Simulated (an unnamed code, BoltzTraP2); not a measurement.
# Band extrema and thermoelectric coefficients of SnO (invented, wurtzite type), part 2 of 4

Aim: where do the bands of SnO (invented, wurtzite type) have their extrema, how heavy are electrons and holes, and what Seebeck coefficient follows?

unnamed code; DFT PBE, scalar-relativistic, plane waves, PAW.

So far, gap on the ground-state mesh (eV): step 2 (a first look on a coarse mesh) 0.497; step 3 (relaxing cell and atoms) 1.35. The relaxed cell has a = 4.142, c = 5.558 Å (conventional setting).

### 4. Relaxation

Gaps and masses hang on the geometry, which is therefore relaxed at this level first.

The input, input.yaml:

```yaml
crystal:
  lattice:
    - [4.1424237035, 0.0, 0.0]
    - [-2.0712118518, 3.5874441605, 0.0]
    - [0.0, 0.0, 5.5581009943]
  atoms:
    - { symbol: Sn, position: [0.3333333333, 0.6666666667, -0.0113899614] }
    - { symbol: Sn, position: [0.6666666667, 0.3333333333, 0.4886100386] }
    - { symbol: O, position: [0.3333333333, 0.6666666667, 0.3863899614] }
    - { symbol: O, position: [0.6666666667, 0.3333333333, 0.8863899614] }
kpoints:
  mp_grid: { grid: [9, 9, 6] }
hamiltonian:
  xc: pbe
scf:
  occupations: { method: gaussian, width: 0.02 }
output:
  forces: true
  stress: true
  eigenvalues: true
relax:
  adjacent_minimum: "off"
  f_tol: 0.005
  max_steps: 80
  cell: { stress_tol: 0.05 }
```

Started as:

```console
dft run input.yaml --threads 2 --pin off --max-ram 5120MiB --backend cpu --events-out ev --progress --plain --runs-dir out
```

Numbers of over 12 decimals in the logs are rounded to 6 here.

Output:

```text
[...]
Crystal: 4 atoms, lattice volume = 82.597 Å³
Basis set: ecut = 420 eV, 1591 PW (Γ), exchange–correlation on 60×60×80 points (8 copies of the dense FFT grid, shifted against one another)
Bands: 24, of which v1, the nominal top of the filled ones, is band 20 counted from 1 (19 counted from 0)
Symmetry: 12 space group operations
[...]
k-points: 48 of 486 (time reversal used)
[...]
--- Relaxed structure (4 steps of the walk, 4 accepted, 1 SCFs on fresh bases) ---
[...]
cell:  # Å, volume = 82.4854 Å³
    - [4.153097, 2.8941678284939408e-11, 0]
    - [-2.076548, 3.596687, 0]
    - [0, 0, 5.522078]
  atoms:
    - { symbol: Sn, position: [0.333333, 0.666667, -0.012321] }
    - { symbol: Sn, position: [0.666667, 0.333333, 0.487679] }
    - { symbol: O, position: [0.333333, 0.666667, 0.387321] }
    - { symbol: O, position: [0.666667, 0.333333, 0.887321] }
[key lines of the parts left out:]
SCF converged after 6 iterations
Free energy (F): -13181.793995 eV
Fermi energy:    8.339824 eV
P = ⅓ Tr σ = 0.0176 GPa (0.176 kbar)
```

It took 37 s on 2 threads of Arm Neoverse N1, shared host; peak memory 0.37 GiB.

Relaxation path:

```
step  energy less that of the first step (eV)  largest force component (eV/Å)  pressure (GPa)  volume (Å³)
   1                                   0.0000                          0.0024           -0.03        82.60
   2                                  -0.0008                          0.0047            0.03        82.46
   3                                  -0.0007                          0.0074           -0.07        82.57
   4                                  -0.0009                          0.0001            0.02        82.49
  5*                                  -0.0005                          0.0002            0.02        82.49
```

Relaxation steps marked * repeat the geometry before them on a plane-wave basis chosen anew for their cell, so energy and pressure can jump there.

Forces are held to the 12 operations that the run works with; a distortion that breaks them can't arise in this run.

```
conventional cell, symmetrised  before  after  change
                         a (Å)   4.142  4.153  +0.3 %
                         b (Å)   4.142  4.153  +0.3 %
                         c (Å)   5.558  5.522  -0.6 %
              volume (Å³/atom)   20.65  20.62  -0.1 %
```

The relaxed structure:

```cif
data_structure
_symmetry_space_group_name_H-M 'P 1'
_symmetry_Int_Tables_number 1
_cell_length_a 4.1531
_cell_length_b 4.1531
_cell_length_c 5.5221
_cell_angle_alpha 90.000
_cell_angle_beta 90.000
_cell_angle_gamma 120.000
_cell_volume 82.49
loop_
_atom_site_label
_atom_site_type_symbol
_atom_site_fract_x
_atom_site_fract_y
_atom_site_fract_z
_atom_site_occupancy
Sn1 Sn 0.33333 0.66667 0.98768 1
Sn2 Sn 0.66667 0.33333 0.48768 1
O3 O 0.33333 0.66667 0.38732 1
O4 O 0.66667 0.33333 0.88732 1
```

This step gave:

```yaml
free_energy: -13181.7940 eV
pressure: 0.01757 GPa
energy_per_atom: -3295.4485 eV
volume_per_atom: 20.62 Å³
cbm_k: 0, 0.4444, 0.3333
gap_on_the_ground_state_mesh: 1.296 eV
direct_gap_on_the_ground_state_mesh: 1.515 eV
```

### 5. Tighter thresholds

The runs that follow take small differences, which need a base closer to rest than an ordinary relaxation gives.

The input, input.yaml:

```yaml
crystal:
  lattice:
    - [4.153096944, 0.0, 0.0]
    - [-2.076548472, 3.5966874579, 0.0]
    - [0.0, 0.0, 5.5220780863]
  atoms:
    - { symbol: Sn, position: [0.3333333333, 0.6666666667, -0.012320645] }
    - { symbol: Sn, position: [0.6666666667, 0.3333333333, 0.487679355] }
    - { symbol: O, position: [0.3333333333, 0.6666666667, 0.387320645] }
    - { symbol: O, position: [0.6666666667, 0.3333333333, 0.887320645] }
kpoints:
  mp_grid: { grid: [9, 9, 6] }
hamiltonian:
  xc: pbe
scf:
  occupations: { method: fixed }
output:
  forces: true
  stress: true
  eigenvalues: true
relax:
  adjacent_minimum: "off"
  f_tol: 0.001
  max_steps: 60
  cell: { stress_tol: 0.01 }
```

Output:

```text
[...]
Crystal: 4 atoms, lattice volume = 82.485 Å³
Basis set: ecut = 420 eV, 1585 PW (Γ), exchange–correlation on 60×60×80 points (8 copies of the dense FFT grid, shifted against one another)
Bands: 24, of which v1, the nominal top of the filled ones, is band 20 counted from 1 (19 counted from 0)
Symmetry: 12 space group operations
[...]
k-points: 48 of 486 (time reversal used)
[...]
--- Relaxed structure (3 steps of the walk, 3 accepted, 1 SCFs on fresh bases) ---
[...]
cell:  # Å, volume = 82.5062 Å³
    - [4.154153, 0.0, 0]
    - [-2.077077, 3.597602, 0]
    - [0, 0, 5.520661]
  atoms:
    - { symbol: Sn, position: [0.333333, 0.666667, -0.012368] }
    - { symbol: Sn, position: [0.666667, 0.333333, 0.487632] }
    - { symbol: O, position: [0.333333, 0.666667, 0.387368] }
    - { symbol: O, position: [0.666667, 0.333333, 0.887368] }
[key lines of the parts left out:]
SCF converged after 6 iterations
Free energy (F): -13181.793989 eV
Fermi energy:    7.688565 eV
P = ⅓ Tr σ = -0.0012 GPa (-0.012 kbar)
```

Elapsed: 34 s, on 2 threads; peak memory 0.37 GiB.

Little changed from the start: no atom moved by 0.005 Å and no cell edge by 0.1 %.

Numbers from this step:

```yaml
pressure: -0.001165 GPa
volume_per_atom: 20.63 Å³
direct_gap_on_the_ground_state_mesh: 1.513 eV
```

### 6. Bands over the whole zone

A mesh of 18×18×10 points at fixed density shows where the extrema lie and feeds the interpolation.

The input, input.yaml:

```yaml
crystal:
  lattice:
    - [4.154153064, 0.0, 0.0]
    - [-2.077076532, 3.5976020846, 0.0]
    - [0.0, 0.0, 5.5206609426]
  atoms:
    - { symbol: Sn, position: [0.3333333333, 0.6666666667, -0.0123682173] }
    - { symbol: Sn, position: [0.6666666667, 0.3333333333, 0.4876317827] }
    - { symbol: O, position: [0.3333333333, 0.6666666667, 0.3873682173] }
    - { symbol: O, position: [0.6666666667, 0.3333333333, 0.8873682173] }
kpoints:
  mp_grid: { grid: [9, 9, 6] }
  band_path:
    path:
      - [[0.0, 0.0, 0.0], [0.5, 0.0, 0.0], [0.33333333, 0.33333333, 0.0], [0.0, 0.0, 0.0], [0.0, 0.0, 0.5], [0.5, 0.0, 0.5], [0.33333333, 0.33333333, 0.5], [0.0, 0.0, 0.5]]
      - [[0.5, 0.0, 0.5], [0.5, 0.0, 0.0]]
      - [[0.33333333, 0.33333333, 0.5], [0.33333333, 0.33333333, 0.0]]
    npoints: 8
hamiltonian:
  xc: pbe
scf:
  occupations: { method: gaussian, width: 0.01 }
  n_extra_bands: 10
output:
  eigenvalues: true
  boltztrap: { nscf_kmesh: [18, 18, 10] }
checkpoint:
  read: start.run
  write: ck
  compress: false
  write_wavefunctions: false
  write_every: 100000
```

Output:

```text
Warning: checkpoint.read: basis.xc_grid differs: saved 2, current 1 (points along each axis for each point of the dense box; where the key is left out runs that use forces, runs that use the stress, dielectric runs by a finite field, finite-displacement phonons, runs of phonons.displacement_patterns under a GGA or a meta-GGA, phonons by method: dfpt, dielectric runs by the response, runs on support functions, runs on [...]
[...]
Crystal: 4 atoms, lattice volume = 82.506 Å³
Basis set: ecut = 420 eV, 1585 PW (Γ)
Bands: 30, of which v1, the nominal top of the filled ones, is band 20 counted from 1 (19 counted from 0)
Symmetry: 12 space group operations
[...]
k-points: 48 of 486 (time reversal used)
[...]
SCF iter   2: F=-13181.794001 eV  HF=-13181.794001 eV  |F-HF|=2.06e-9  |Δ(HF+E_count)|=   1.02e-7  Δρ=1.84e-6  dr2=2.42e-9  ethr=2.96e-12  ⟨swp⟩=6.0  Hψ=5335  notcnv=0
SCF 1 converged in 2 iterations: F = -13181.794001 eV  dr2 = 2.42e-9
[...]
NSCF: frozen V_eff on 75 k-points
[...]
SCF converged after 2 iterations
Free energy (F): -13181.794001 eV
[...]
Internal energy: -13181.794001 eV  (E = F + TS)
E sigma→0 (E₀):  -13181.794001 eV
Fermi energy:    8.336524 eV
[...]
--- Band table (eV; the first three rows and the last of 48) ---
  k-point 0: bands = [... 16 lower, 4.5340, 4.6374, 4.6374, 4.8818, 11.0274, 11.4193, 11.4193, 12.2551, ... 6 higher]
  k-point 1: bands = [... 16 lower, 4.5871, 4.5871, 4.7997, 5.0948, 10.8880, 11.4171, 11.4171, 12.1384, ... 6 higher]
  k-point 2: bands = [... 16 lower, 4.4474, 4.4474, 5.3422, 5.5340, 10.7188, 11.4577, 11.4577, 11.8717, ... 6 higher]
  k-point 47: bands = [... 16 lower, 4.3407, 4.3407, 7.6886, 7.6886, 9.2019, 9.2019, 10.3338, 10.3338, ... 6 higher]
```

Run time: 48 s. Hardware: 2 threads; peak memory 0.49 GiB; 95 s of CPU time.

The electronic bands at the labelled points (eV, zero at the Fermi level of the run; v1 is the highest filled band, c1 the lowest empty one):

```
    point     v4     v3     v2     v1    c1    c2    c3    c4
        Γ  -3.80  -3.70  -3.70  -3.46  2.69  3.08  3.08  3.92
        M  -4.68  -3.95  -1.88  -1.35  0.86  2.03  3.72  4.17
        K  -5.10  -4.34  -0.92  -0.92  1.83  2.46  2.80  2.80
        Γ  -3.80  -3.70  -3.70  -3.46  2.69  3.08  3.08  3.92
        A  -4.08  -4.08  -2.64  -2.64  2.76  2.76  3.27  3.27
        L  -4.26  -4.26  -1.47  -1.47  0.77  0.77  3.63  3.63
        H  -4.00  -4.00  -0.65  -0.65  0.86  0.86  2.00  2.00
        A  -4.08  -4.08  -2.64  -2.64  2.76  2.76  3.27  3.27
jump to L  -4.26  -4.26  -1.47  -1.47  0.77  0.77  3.63  3.63
        M  -4.68  -3.95  -1.88  -1.35  0.86  2.03  3.72  4.17
jump to H  -4.00  -4.00  -0.65  -0.65  0.86  0.86  2.00  2.00
        K  -5.10  -4.34  -0.92  -0.92  1.83  2.46  2.80  2.80
```

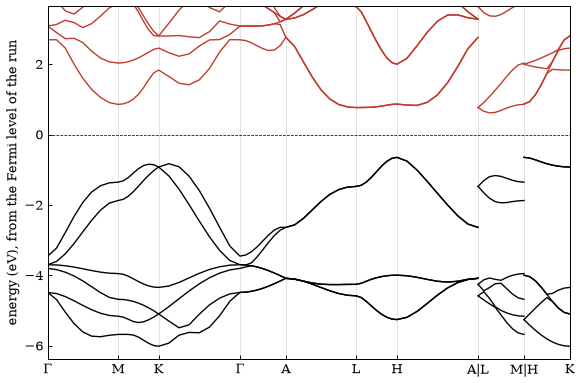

Electronic bands along the path; lines of filled and empty bands in two colours.

The path shows an indirect gap of 1.26 eV (valence top at H, conduction bottom between L and M). The least direct gap is 1.51 eV.

### 7. Search between mesh points

An extremum need not lie on a mesh point. Small steps around each candidate give slope and curvature, and a Newton step moves towards the true extremum.

input.yaml, the sections that differ from step 6:

```yaml
kpoints:
  mp_grid: { grid: [9, 9, 6] }
output:
  eigenvalues: true
  eigenstates:
    kpoints:
      - [0.0, -0.5, 0.4]
      - [0.032075015, -0.516037507, 0.4]
      - [0.0, -0.472222222, 0.4]
      - [0.0, -0.5, 0.442626085]
      - [0.022680461, -0.491698375, 0.4]
      - [0.022680461, -0.530982085, 0.4]
      - [0.022680461, -0.51134023, 0.430141194]
      - [0.022680461, -0.51134023, 0.369858806]
      [... 30 more points cut here ...]
# crystal, hamiltonian, scf, checkpoint: as in step 6
```

Output:

```text
[...]
Crystal: 4 atoms, lattice volume = 82.506 Å³
Basis set: ecut = 420 eV, 1585 PW (Γ)
Bands: 30, of which v1, the nominal top of the filled ones, is band 20 counted from 1 (19 counted from 0)
Symmetry: 12 space group operations
[...]
k-points: 48 of 486 (time reversal used)
[...]
SCF iter   2: F=-13181.794001 eV  HF=-13181.794001 eV  |F-HF|=2.06e-9  |Δ(HF+E_count)|=   1.02e-7  Δρ=1.84e-6  dr2=2.42e-9  ethr=2.96e-12  ⟨swp⟩=6.0  Hψ=5335  notcnv=0
SCF 1 converged in 2 iterations: F = -13181.794001 eV  dr2 = 2.42e-9
[...]
SCF converged after 2 iterations
Free energy (F): -13181.794001 eV
[...]
Internal energy: -13181.794001 eV  (E = F + TS)
E sigma→0 (E₀):  -13181.794001 eV
Fermi energy:    8.336524 eV
[...]
--- Band table (eV; the first three rows and the last of 48) ---
  k-point 0: bands = [... 16 lower, 4.5340, 4.6374, 4.6374, 4.8818, 11.0274, 11.4193, 11.4193, 12.2551, ... 6 higher]
  k-point 1: bands = [... 16 lower, 4.5871, 4.5871, 4.7997, 5.0948, 10.8880, 11.4171, 11.4171, 12.1384, ... 6 higher]
  k-point 2: bands = [... 16 lower, 4.4474, 4.4474, 5.3422, 5.5340, 10.7188, 11.4577, 11.4577, 11.8717, ... 6 higher]
  k-point 47: bands = [... 16 lower, 4.3407, 4.3407, 7.6886, 7.6886, 9.2019, 9.2019, 10.3338, 10.3338, ... 6 higher]
```

It took 14 s on 2 threads; peak memory 0.35 GiB; 27 s of CPU time.

### 8. Locating the extrema

input.yaml, the sections that differ from step 7:

```yaml
output:
  eigenvalues: true
  eigenstates:
    kpoints:
      - [0.0, -0.5, 0.361287389]
      - [0.010691672, -0.505345836, 0.361287389]
      - [0.0, -0.490740741, 0.361287389]
      - [0.0, -0.5, 0.375496084]
      - [0.007560154, -0.497232792, 0.361287389]
      - [0.007560154, -0.510327362, 0.361287389]
      - [0.007560154, -0.503780077, 0.371334454]
      - [0.007560154, -0.503780077, 0.351240324]
      [... 30 more points cut here ...]
# crystal, kpoints, hamiltonian, scf, checkpoint: as in step 7
```

Output:

```text
[...]
Crystal: 4 atoms, lattice volume = 82.506 Å³
Basis set: ecut = 420 eV, 1585 PW (Γ)
Bands: 30, of which v1, the nominal top of the filled ones, is band 20 counted from 1 (19 counted from 0)
Symmetry: 12 space group operations
[...]
k-points: 48 of 486 (time reversal used)
[...]
--- Band table (eV; the first three rows and the last of 48) ---
  k-point 0: bands = [... 16 lower, 4.5340, 4.6374, 4.6374, 4.8818, 11.0274, 11.4193, 11.4193, 12.2551, ... 6 higher]
  k-point 1: bands = [... 16 lower, 4.5871, 4.5871, 4.7997, 5.0948, 10.8880, 11.4171, 11.4171, 12.1384, ... 6 higher]
  k-point 2: bands = [... 16 lower, 4.4474, 4.4474, 5.3422, 5.5340, 10.7188, 11.4577, 11.4577, 11.8717, ... 6 higher]
  k-point 47: bands = [... 16 lower, 4.3407, 4.3407, 7.6886, 7.6886, 9.2019, 9.2019, 10.3338, 10.3338, ... 6 higher]
[key lines of the parts left out:]
SCF converged after 2 iterations
Free energy (F): -13181.794001 eV
Fermi energy:    8.336524 eV
```

Elapsed: 14 s, on 2 threads; peak memory 0.35 GiB.

### 9. Curvature at the band edges

The curvature is taken from levels at small steps around each extremum, in 13 directions and at two step lengths.

input.yaml, the sections that differ from step 8:

```yaml
output:
  eigenvalues: true
  eigenstates:
    kpoints:
      - [0.0, -0.5, 0.360319586]
      - [0.005289232, -0.502644616, 0.360319586]
      - [0.0, -0.495419391, 0.360319586]
      - [0.0, -0.5, 0.36734871]
      - [0.003740052, -0.498631046, 0.360319586]
      - [0.003740052, -0.505109006, 0.360319586]
      - [0.003740052, -0.501870026, 0.365289927]
      - [0.003740052, -0.501870026, 0.355349245]
      [... 98 more points cut here ...]
# crystal, kpoints, hamiltonian, scf, checkpoint: as in step 8
```

Output:

```text
[...]
Crystal: 4 atoms, lattice volume = 82.506 Å³
Basis set: ecut = 420 eV, 1585 PW (Γ)
Bands: 30, of which v1, the nominal top of the filled ones, is band 20 counted from 1 (19 counted from 0)
Symmetry: 12 space group operations
[...]
k-points: 48 of 486 (time reversal used)
[...]
SCF iter   2: F=-13181.794001 eV  HF=-13181.794001 eV  |F-HF|=2.06e-9  |Δ(HF+E_count)|=   1.02e-7  Δρ=1.84e-6  dr2=2.42e-9  ethr=2.96e-12  ⟨swp⟩=6.0  Hψ=5335  notcnv=0
SCF 1 converged in 2 iterations: F = -13181.794001 eV  dr2 = 2.42e-9
[...]
SCF converged after 2 iterations
Free energy (F): -13181.794001 eV
[...]
Internal energy: -13181.794001 eV  (E = F + TS)
E sigma→0 (E₀):  -13181.794001 eV
Fermi energy:    8.336524 eV
[...]
--- Band table (eV; the first three rows and the last of 48) ---
  k-point 0: bands = [... 16 lower, 4.5340, 4.6374, 4.6374, 4.8818, 11.0274, 11.4193, 11.4193, 12.2551, ... 6 higher]
  k-point 1: bands = [... 16 lower, 4.5871, 4.5871, 4.7997, 5.0948, 10.8880, 11.4171, 11.4171, 12.1384, ... 6 higher]
  k-point 2: bands = [... 16 lower, 4.4474, 4.4474, 5.3422, 5.5340, 10.7188, 11.4577, 11.4577, 11.8717, ... 6 higher]
  k-point 47: bands = [... 16 lower, 4.3407, 4.3407, 7.6886, 7.6886, 9.2019, 9.2019, 10.3338, 10.3338, ... 6 higher]
```

Run time: 25 s. Hardware: 2 threads; peak memory 0.38 GiB.

Numbers from this step:

```yaml
gap: 1.256 eV
least_direct_gap_at_the_extrema: 1.558 eV
```

Principal masses from central differences at 0.008 and 0.03 1/Å; none where several bands meet, where no mass tensor could be fitted or where the gap at the point is too small for a parabola. Band extrema:

```
      band            point      k1      k2      k3  valleys in the zone  degeneracy  E - E_VBM (eV)  direct gap there (eV)  m1 (m_e)  m2 (m_e)  m3 (m_e)  DOS mass of one valley (m_e)  conductivity mass (m_e)  non-parabolicity (1/eV)
conduction    (0,-0.5,0.36)       0    -0.5  0.3603                    6           1           1.256                  1.796     0.637      1.37      4.04                          1.52                     1.18                        -
   valence  (0.3,0.31,0.41)  0.3031  0.3109   0.413                   12           1               0                  1.558     0.369      3.55      5.09                          1.88                    0.941                        -
```

Cartesian directions of the cell. Directional masses, by row:

```
      band            point  branch from the edge  offset from the edge (eV)  m along 100 (m_e)  m along 010 (m_e)  m along 001 (m_e)  m along 110 (m_e)  m along 101 (m_e)  m along 011 (m_e)  m along 111 (m_e)
conduction    (0,-0.5,0.36)                     1                          0               4.05               1.37               0.64               2.06                1.1              0.868               1.17
   valence  (0.3,0.31,0.41)                     1                          0               1.41              0.839              0.821              0.581               3.32               3.92               2.12
```

The refined gap is 1.256 eV, 40 meV under the value on the ground-state mesh, which misses an extremum.

(Continued in part 3 of 4.)

[Launcher and loader lines and one remark on files are left out of these logs.]

[Logs are printed without paths, hosts, clocks, repeated set-up lines and the standing remarks that a program may print on its own settings, such as how far it seeks lower states.]

[Hosts, paths, dates, database ids (printed as entryN), source tags and the programs' standing remarks are cut or masked in the printed files.]
